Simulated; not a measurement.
**Run report: AlSi$_{16}$, molecular dynamics (part 1 of 5)**

The run: molecular dynamics of AlSi$_{16}$ (defect cell, 17 atoms in the cell). Method and program: DFT PBE, scalar-relativistic, plane waves, PAW, PAW set soft_1, spin-polarised.

It belongs to a series of runs on one base structure; here: dynamics from the start. Figures and captions count atoms from 1; the log counts them from 0 in places.

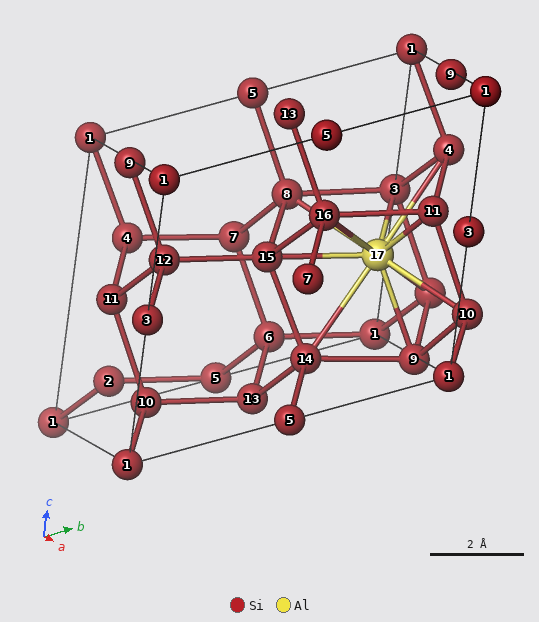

Figure 1. The starting structure (ball-and-stick view of the cell of the calculation, seen slightly off an axis; bonded neighbours outside the cell are drawn too; atoms are numbered from 1 in the order of the input). Near neighbours in the crystal (not all of them lie inside the picture): Si has 4 Si at 2.27 to 2.35 Å; Si has 1 Al at 2.43 to 2.74 Å and 4 Si at 2.27 to 2.39 Å; Al has 10 Si at 2.43 to 2.74 Å.

### Input
```yaml
crystal:
  lattice:
    - [0.0, 5.43, 5.43]
    - [5.43, 0.0, 5.43]
    - [5.43, 5.43, 0.0]
  atoms:
    - { symbol: Si, position: [0.00141716, -0.00393777, 0.0011423] }
    - { symbol: Si, position: [0.12349501, 0.1265476, 0.12340362] }
    - { symbol: Si, position: [-0.01279944, 0.00407832, 0.50452852] }
    - { symbol: Si, position: [0.12366547, 0.12637923, 0.62632419] }
    - { symbol: Si, position: [0.00133621, 0.50137277, 0.00105459] }
    - { symbol: Si, position: [0.12490768, 0.62482318, 0.1252838] }
    - { symbol: Si, position: [0.00114936, 0.50118886, 0.49655584] }
    - { symbol: Si, position: [0.12371207, 0.62375591, 0.62623592] }
    - { symbol: Si, position: [0.50508848, 0.00500434, -0.01526921] }
    - { symbol: Si, position: [0.62658917, 0.12658324, 0.12338513] }
    - { symbol: Si, position: [0.50430178, 0.00424145, 0.50472463] }
    - { symbol: Si, position: [0.62554959, 0.12599506, 0.62332807] }
    - { symbol: Si, position: [0.49615317, 0.50141184, 0.00109823] }
    - { symbol: Si, position: [0.62651362, 0.62355344, 0.12341875] }
    - { symbol: Si, position: [0.50396107, 0.48769504, 0.50432847] }
    - { symbol: Si, position: [0.62633987, 0.62372915, 0.62627964] }
    - { symbol: Al, position: [0.37600203, 0.87673746, 0.3719738] }
magnetization:
  spin_polarized: true
basis:
  ecutwfc: 420.0
kpoints:
  mp_grid: { grid: [2, 2, 2] }
hamiltonian:
  xc: pbe
  pseudopotentials: { kind: paw, paw: { folder: soft_1 } }
scf:
  occupations: { method: fermi_dirac, width: 0.05 }
  lower_state_search: "off"
md:
  timestep: 3.0
  n_steps: 170
  ensemble: nve
  temperature: 2400.0
  initial_velocities: maxwell_boltzmann
  seed: 180615
```

Run on 1 thread of Arm Neoverse V2, 24 GiB of memory available, shared host.

Launched with:
```bash
dft run input.yaml --threads 1 --pin off --max-ram 3072MiB --backend cpu --events-out ev --progress --plain --runs-dir out
```

### What the program printed
```
Warning: md: disabling space-group detection — thermal motion breaks the input geometry's symmetry, so no spatial operation reduces the k-mesh or symmetrises the density; time reversal is kept, so that k and −k are solved as one point where they differ and the mesh holds both, and exact exchange and, on two spinor components, a DFT+U term hold to it where the run has them: on two components no moment then forms, and a state that bears one, which a typed moment (crystal.atoms[].spin; refused beside efield: under a hybrid functional) reaches, can lie lower, under hf by electronvolts; crystal.symmetry.detect: false (a key that needs symmetry detection or time reversal refuses this as the deck is read) with time_reversal: false beside it drops time reversal too
Engine: dft, aarch64-unknown-linux-gnu
Pseudopotentials: kind: paw
Pseudopotential: Si, paw, valence charge 4, recommended cutoff 420 eV (normal), [file]
Pseudopotential: Al, paw, valence charge 3, recommended cutoff 420 eV (normal), [file]
Functional definition: PBE
  parameter kappa = 0.804
  parameter beta = 0.06672455060314922
  exchange = pbe_x(kappa = kappa, mu = beta*pi^2/3)
  correlation = pbe_c(beta = beta)
Crystal: 17 atoms, lattice volume = 320.206 Å³
Basis set: ecut = 420 eV, 6231 PW (Γ), exchange–correlation on 108×108×108 points (8 copies of the dense FFT grid, shifted against one another)
Bands: 51, of which v1, the nominal top of the filled ones, is band 34 counted from 1 (33 counted from 0)
Symmetry: 1 space group operations
k-points: 8
Non-local potential: Si, projectors of the file, l = 0: 2, l = 1: 2, l = 2: 1
Non-local potential: Al, projectors of the file, l = 0: 2, l = 1: 2, l = 2: 1
PAW form: soft (Blöchl's): semilocal exchange-correlation on the pseudo side does not see the compensation charge
PAW one-centre angular grid: Si, 110 points (default); XC on 64 Gauss nodes
PAW one-centre angular grid: Al, 110 points (default); XC on 64 Gauss nodes
Initial density: superposition of atomic densities (chi_scale 0.1, normalization cell, long waves kept (reshape's long-wave potential 0.02 eV rms))
Initial wavefunctions: pseudopotential atomic-orbital guess
Functional: x = pbe(κ = 0.804, μ = 0.2195149727645171), c = pbe(β = 0.06672455060314922)
SCF iter   1: F=—  HF=-10708.428548 eV  |F-HF|=—  |Δ(HF+E_count)|=         —  Δρ=2.29e-2 (↑2.29e-2 ↓2.29e-2)  dr2=7.10e0  dr2_m=0.00e0  M=0.000 μB ∫|m|=0.000 μB  β_m=0.30  ethr=3.10e-3  ⟨swp⟩=10.2  Hψ=2493  notcnv=0  defer=4
preconditioner: auto → Resta (q_TF=auto, 2.102 Å⁻¹)  ε∞=5.4  [insulator: Δε(μ)=0.287 eV  Ē_g=8.129 eV  σ=0.050 eV  W_gap=0.83  n_scr=58 (ndim 8)  ℏωp=17.0 eV  f_vac=0.000  D(μ)=4.79/eV (n_scr^D=26)  ε∞_Penn≈5.4]
spin=Collinear: Resta preconditioning applied to the charge; magnetization (m = ρ↑ − ρ↓) channel mixes plain (no charge-response kernel on spin).
SCF iter   2: F=—  HF=-10707.591170 eV  |F-HF|=—  |Δ(HF+E_count)|=   8.37e-1  Δρ=1.71e-2 (↑1.71e-2 ↓1.71e-2)  dr2=3.89e0  dr2_m=0.00e0  M=0.000 μB ∫|m|=0.000 μB  β_m=0.65  ethr=3.10e-3  ⟨swp⟩=1.0  Hψ=472  notcnv=0  defer=9
SCF iter   3: F=—  HF=-10699.716658 eV  |F-HF|=—  |Δ(HF+E_count)|=    7.87e0  Δρ=1.50e-2 (↑1.36e-2 ↓1.50e-2)  dr2=2.22e-1  dr2_m=5.57e-1  M=8.142 μB ∫|m|=8.142 μB  ethr=3.10e-3  ⟨swp⟩=2.9  Hψ=727  notcnv=0  defer=9
Mixer restart at iter 3: flushing history
SCF iter   4: F=—  HF=-10705.731309 eV  |F-HF|=—  |Δ(HF+E_count)|=         —  Δρ=1.19e-2 (↑1.14e-2 ↓1.19e-2)  dr2=8.46e-2  dr2_m=3.89e-1  M=1.558 μB ∫|m|=1.574 μB  β_m=0.65  ethr=3.31e-4  ⟨swp⟩=4.9  Hψ=1946  notcnv=0  defer=92
SCF iter   5: F=—  HF=-10706.405902 eV  |F-HF|=—  |Δ(HF+E_count)|=   6.75e-1  Δρ=5.86e-3 (↑5.58e-3 ↓5.86e-3)  dr2=2.39e-2  dr2_m=9.34e-2  M=0.543 μB ∫|m|=0.637 μB  β_m=0.82  ethr=1.26e-4  ⟨swp⟩=3.2  Hψ=1542  notcnv=0  defer=98
SCF iter   6: F=—  HF=-10706.637298 eV  |F-HF|=—  |Δ(HF+E_count)|=   2.31e-1  Δρ=6.64e-4 (↑6.64e-4 ↓5.89e-4)  dr2=7.56e-3  dr2_m=6.20e-4  M=0.115 μB ∫|m|=0.182 μB  β_m=0.80  ethr=3.57e-5  ⟨swp⟩=2.9  Hψ=1529  notcnv=0  defer=98
Mixer restart at iter 6: flushing history
SCF iter   7: F=—  HF=-10706.641795 eV  |F-HF|=—  |Δ(HF+E_count)|=         —  Δρ=1.26e-4 (↑1.26e-4 ↓1.26e-4)  dr2=3.34e-4  dr2_m=0.00e0  M=0.000 μB ∫|m|=0.000 μB  β_m=0.80  ethr=1.13e-5  ⟨swp⟩=4.9  Hψ=1046  notcnv=0  defer=48
SCF iter   8: F=—  HF=-10706.642038 eV  |F-HF|=—  |Δ(HF+E_count)|=   2.43e-4  Δρ=6.05e-5 (↑6.05e-5 ↓6.05e-5)  dr2=7.85e-5  dr2_m=0.00e0  M=0.000 μB ∫|m|=0.000 μB  β_m=0.90  ethr=4.99e-7  ⟨swp⟩=2.5  Hψ=690  notcnv=0  defer=48
SCF iter   9: F=—  HF=-10706.642137 eV  |F-HF|=—  |Δ(HF+E_count)|=   9.86e-5  Δρ=1.54e-5 (↑1.54e-5 ↓1.54e-5)  dr2=6.46e-6  dr2_m=0.00e0  M=0.000 μB ∫|m|=0.000 μB  β_m=0.90  ethr=1.17e-7  ⟨swp⟩=2.0  Hψ=612  notcnv=0  defer=48
SCF iter  10: F=-10706.642141 eV  HF=-10706.642141 eV  |F-HF|=8.08e-8  |Δ(HF+E_count)|=   4.41e-6  Δρ=2.04e-6 (↑2.04e-6 ↓2.04e-6)  dr2=6.51e-8  dr2_m=0.00e0  M=0.000 μB ∫|m|=0.000 μB  ethr=1.49e-10  ⟨swp⟩=3.6  Hψ=1555  notcnv=0
SCF 1 converged in 10 iterations: F = -10706.642141 eV  dr2 = 6.51e-8
  greatest PAW one-centre occupation: 0.637 electrons in one spin orbital (limit 2), on the Si atom at site 11 (counted from 0), in its partial waves of l = 0
md step     0: t =     0.00 fs  T =  2400.0 K  F+E_penalty+E_count = -10706.64214106 eV  E_kin = 4.963584 eV  conserved = -10701.67855710 eV  (10 SCF iters)
Initial density: handed on by an earlier stage of this run
Initial wavefunctions: those handed on with the density
iter 1 solved again at ethr=7.18e-5 eV; its pass at ethr=3.10e-3 eV (dr2=4.81e-2 eV) is discarded
SCF iter   1: F=—  HF=-10706.464390 eV  |F-HF|=—  |Δ(HF+E_count)|=         —  Δρ=1.77e-3 (↑1.77e-3 ↓1.77e-3)  dr2=4.85e-2  dr2_m=0.00e0  M=0.000 μB ∫|m|=0.000 μB  β_m=0.30  ethr=7.18e-5  ⟨swp⟩=4.5  Hψ=2241  notcnv=0  defer=3
preconditioner: auto → Resta (q_TF=auto, 2.102 Å⁻¹)  ε∞=5.5  [insulator: Δε(μ)=0.141 eV  Ē_g=7.997 eV  σ=0.050 eV  W_gap=0.61  n_scr=58 (ndim 8)  ℏωp=17.0 eV  f_vac=0.000  D(μ)=2.69/eV (n_scr^D=14)  ε∞_Penn≈5.5]
spin=Collinear: Resta preconditioning applied to the charge; magnetization (m = ρ↑ − ρ↓) channel mixes plain (no charge-response kernel on spin).
SCF iter   2: F=—  HF=-10706.457964 eV  |F-HF|=—  |Δ(HF+E_count)|=   6.43e-3  Δρ=1.28e-3 (↑1.28e-3 ↓1.28e-3)  dr2=2.25e-2  dr2_m=0.00e0  M=0.000 μB ∫|m|=0.000 μB  β_m=0.64  ethr=7.18e-5  ⟨swp⟩=1.4  Hψ=419  notcnv=0  defer=2
SCF iter   3: F=—  HF=-10706.453514 eV  |F-HF|=—  |Δ(HF+E_count)|=   4.45e-3  Δρ=1.50e-4 (↑1.50e-4 ↓1.50e-4)  dr2=2.82e-4  dr2_m=0.00e0  M=0.000 μB ∫|m|=0.000 μB  β_m=0.78  ethr=3.36e-5  ⟨swp⟩=3.1  Hψ=695  notcnv=0  defer=2
SCF iter   4: F=—  HF=-10706.453525 eV  |F-HF|=—  |Δ(HF+E_count)|=   1.05e-5  Δρ=3.60e-5 (↑3.60e-5 ↓3.60e-5)  dr2=1.58e-5  dr2_m=0.00e0  M=0.000 μB ∫|m|=0.000 μB  β_m=0.84  ethr=4.21e-7  ⟨swp⟩=2.5  Hψ=687  notcnv=0  defer=2
SCF iter   5: F=—  HF=-10706.453492 eV  |F-HF|=—  |Δ(HF+E_count)|=   3.26e-5  Δρ=6.58e-6 (↑6.58e-6 ↓6.58e-6)  dr2=7.76e-7  dr2_m=0.00e0  M=0.000 μB ∫|m|=0.000 μB  β_m=0.92  ethr=2.36e-8  ⟨swp⟩=2.2  Hψ=663  notcnv=0  defer=2
SCF iter   6: F=-10706.453493 eV  HF=-10706.453493 eV  |F-HF|=1.44e-8  |Δ(HF+E_count)|=   6.71e-7  Δρ=1.70e-6 (↑1.70e-6 ↓1.70e-6)  dr2=7.69e-8  dr2_m=0.00e0  M=0.000 μB ∫|m|=0.000 μB  ethr=1.49e-10  ⟨swp⟩=4.8  Hψ=1257  notcnv=0
SCF 2 converged in 6 iterations: F = -10706.453493 eV  dr2 = 7.69e-8
  greatest PAW one-centre occupation: 0.636 electrons in one spin orbital (limit 2), on the Si atom at site 11 (counted from 0), in its partial waves of l = 0
md step     1: t =     3.00 fs  T =  2310.2 K  F+E_penalty+E_count = -10706.45349273 eV  E_kin = 4.777827 eV  conserved = -10701.67566542 eV  (6 SCF iters)
[... from here on the SCF iterations and repeated set-up lines of each step are left out, up to the last step ...]
md step     2: t =     6.00 fs  T =  2061.5 K  F+E_penalty+E_count = -10705.93075402 eV  E_kin = 4.263578 eV  conserved = -10701.66717601 eV  (6 SCF iters)
md step     3: t =     9.00 fs  T =  1719.8 K  F+E_penalty+E_count = -10705.21027511 eV  E_kin = 3.556882 eV  conserved = -10701.65339310 eV  (6 SCF iters)
md step     4: t =    12.00 fs  T =  1380.7 K  F+E_penalty+E_count = -10704.49702797 eV  E_kin = 2.855605 eV  conserved = -10701.64142303 eV  (6 SCF iters)
md step     5: t =    15.00 fs  T =  1131.1 K  F+E_penalty+E_count = -10703.97451476 eV  E_kin = 2.339302 eV  conserved = -10701.63521291 eV  (6 SCF iters)
md step     6: t =    18.00 fs  T =  1017.3 K  F+E_penalty+E_count = -10703.73997359 eV  E_kin = 2.103897 eV  conserved = -10701.63607665 eV  (6 SCF iters)
md step     7: t =    21.00 fs  T =  1032.8 K  F+E_penalty+E_count = -10703.77926146 eV  E_kin = 2.136060 eV  conserved = -10701.64320143 eV  (6 SCF iters)
md step     8: t =    24.00 fs  T =  1126.8 K  F+E_penalty+E_count = -10703.98232340 eV  E_kin = 2.330405 eV  conserved = -10701.65191796 eV  (6 SCF iters)
md step     9: t =    27.00 fs  T =  1234.3 K  F+E_penalty+E_count = -10704.21071571 eV  E_kin = 2.552696 eV  conserved = -10701.65801970 eV  (6 SCF iters)
md step    10: t =    30.00 fs  T =  1306.3 K  F+E_penalty+E_count = -10704.36161278 eV  E_kin = 2.701670 eV  conserved = -10701.65994240 eV  (6 SCF iters)
md step    11: t =    33.00 fs  T =  1322.9 K  F+E_penalty+E_count = -10704.39445844 eV  E_kin = 2.736060 eV  conserved = -10701.65839893 eV  (6 SCF iters)
md step    12: t =    36.00 fs  T =  1290.0 K  F+E_penalty+E_count = -10704.32299141 eV  E_kin = 2.667893 eV  conserved = -10701.65509872 eV  (6 SCF iters)
md step    13: t =    39.00 fs  T =  1227.7 K  F+E_penalty+E_count = -10704.19081441 eV  E_kin = 2.539168 eV  conserved = -10701.65164603 eV  (6 SCF iters)
md step    14: t =    42.00 fs  T =  1159.4 K  F+E_penalty+E_count = -10704.04685107 eV  E_kin = 2.397757 eV  conserved = -10701.64909361 eV  (6 SCF iters)
md step    15: t =    45.00 fs  T =  1102.7 K  F+E_penalty+E_count = -10703.92840851 eV  E_kin = 2.280507 eV  conserved = -10701.64790165 eV  (6 SCF iters)
md step    16: t =    48.00 fs  T =  1066.5 K  F+E_penalty+E_count = -10703.85362269 eV  E_kin = 2.205735 eV  conserved = -10701.64788748 eV  (6 SCF iters)
md step    17: t =    51.00 fs  T =  1051.7 K  F+E_penalty+E_count = -10703.82348092 eV  E_kin = 2.175035 eV  conserved = -10701.64844551 eV  (6 SCF iters)
md step    18: t =    54.00 fs  T =  1054.4 K  F+E_penalty+E_count = -10703.82980814 eV  E_kin = 2.180696 eV  conserved = -10701.64911208 eV  (6 SCF iters)
md step    19: t =    57.00 fs  T =  1069.4 K  F+E_penalty+E_count = -10703.86165565 eV  E_kin = 2.211693 eV  conserved = -10701.64996293 eV  (6 SCF iters)
md step    20: t =    60.00 fs  T =  1089.7 K  F+E_penalty+E_count = -10703.90498793 eV  E_kin = 2.253585 eV  conserved = -10701.65140318 eV  (6 SCF iters)
md step    21: t =    63.00 fs  T =  1104.7 K  F+E_penalty+E_count = -10703.93821462 eV  E_kin = 2.284621 eV  conserved = -10701.65359354 eV  (6 SCF iters)
md step    22: t =    66.00 fs  T =  1100.2 K  F+E_penalty+E_count = -10703.93128314 eV  E_kin = 2.275371 eV  conserved = -10701.65591228 eV  (6 SCF iters)
md step    23: t =    69.00 fs  T =  1063.4 K  F+E_penalty+E_count = -10703.85605707 eV  E_kin = 2.199310 eV  conserved = -10701.65674663 eV  (6 SCF iters)
md step    24: t =    72.00 fs  T =   993.7 K  F+E_penalty+E_count = -10703.70955981 eV  E_kin = 2.055092 eV  conserved = -10701.65446739 eV  (6 SCF iters)
md step    25: t =    75.00 fs  T =   910.9 K  F+E_penalty+E_count = -10703.53387605 eV  E_kin = 1.883975 eV  conserved = -10701.64990090 eV  (6 SCF iters)
md step    26: t =    78.00 fs  T =   847.8 K  F+E_penalty+E_count = -10703.40025056 eV  E_kin = 1.753321 eV  conserved = -10701.64692929 eV  (6 SCF iters)
md step    27: t =    81.00 fs  T =   824.8 K  F+E_penalty+E_count = -10703.35400667 eV  E_kin = 1.705774 eV  conserved = -10701.64823248 eV  (6 SCF iters)
md step    28: t =    84.00 fs  T =   834.6 K  F+E_penalty+E_count = -10703.37796349 eV  E_kin = 1.726157 eV  conserved = -10701.65180675 eV  (6 SCF iters)
md step    29: t =    87.00 fs  T =   853.1 K  F+E_penalty+E_count = -10703.41858609 eV  E_kin = 1.764278 eV  conserved = -10701.65430843 eV  (6 SCF iters)
md step    30: t =    90.00 fs  T =   860.0 K  F+E_penalty+E_count = -10703.43347193 eV  E_kin = 1.778597 eV  conserved = -10701.65487492 eV  (6 SCF iters)
md step    31: t =    93.00 fs  T =   848.0 K  F+E_penalty+E_count = -10703.40814684 eV  E_kin = 1.753882 eV  conserved = -10701.65426500 eV  (6 SCF iters)
md step    32: t =    96.00 fs  T =   819.9 K  F+E_penalty+E_count = -10703.34860290 eV  E_kin = 1.695728 eV  conserved = -10701.65287452 eV  (6 SCF iters)
md step    33: t =    99.00 fs  T =   785.7 K  F+E_penalty+E_count = -10703.27549520 eV  E_kin = 1.624896 eV  conserved = -10701.65059932 eV  (6 SCF iters)
md step    34: t =   102.00 fs  T =   761.1 K  F+E_penalty+E_count = -10703.22235623 eV  E_kin = 1.574101 eV  conserved = -10701.64825562 eV  (6 SCF iters)
md step    35: t =   105.00 fs  T =   761.3 K  F+E_penalty+E_count = -10703.22200206 eV  E_kin = 1.574442 eV  conserved = -10701.64755989 eV  (6 SCF iters)
md step    36: t =   108.00 fs  T =   789.7 K  F+E_penalty+E_count = -10703.28256586 eV  E_kin = 1.633261 eV  conserved = -10701.64930477 eV  (6 SCF iters)
md step    37: t =   111.00 fs  T =   833.8 K  F+E_penalty+E_count = -10703.37675770 eV  E_kin = 1.724435 eV  conserved = -10701.65232273 eV  (6 SCF iters)
md step    38: t =   114.00 fs  T =   872.2 K  F+E_penalty+E_count = -10703.45830388 eV  E_kin = 1.803754 eV  conserved = -10701.65454997 eV  (6 SCF iters)
md step    39: t =   117.00 fs  T =   888.1 K  F+E_penalty+E_count = -10703.49144488 eV  E_kin = 1.836689 eV  conserved = -10701.65475592 eV  (6 SCF iters)
md step    40: t =   120.00 fs  T =   878.1 K  F+E_penalty+E_count = -10703.46927883 eV  E_kin = 1.816094 eV  conserved = -10701.65318448 eV  (6 SCF iters)
md step    41: t =   123.00 fs  T =   851.2 K  F+E_penalty+E_count = -10703.41136150 eV  E_kin = 1.760430 eV  conserved = -10701.65093129 eV  (6 SCF iters)
md step    42: t =   126.00 fs  T =   821.7 K  F+E_penalty+E_count = -10703.34843680 eV  E_kin = 1.699402 eV  conserved = -10701.64903514 eV  (6 SCF iters)
```

Timing: the PBE dynamics run behind this (17 atoms in its input) took 14 min (wall time) on one thread of Arm Neoverse V2. The machine was shared, and the program was a development build.
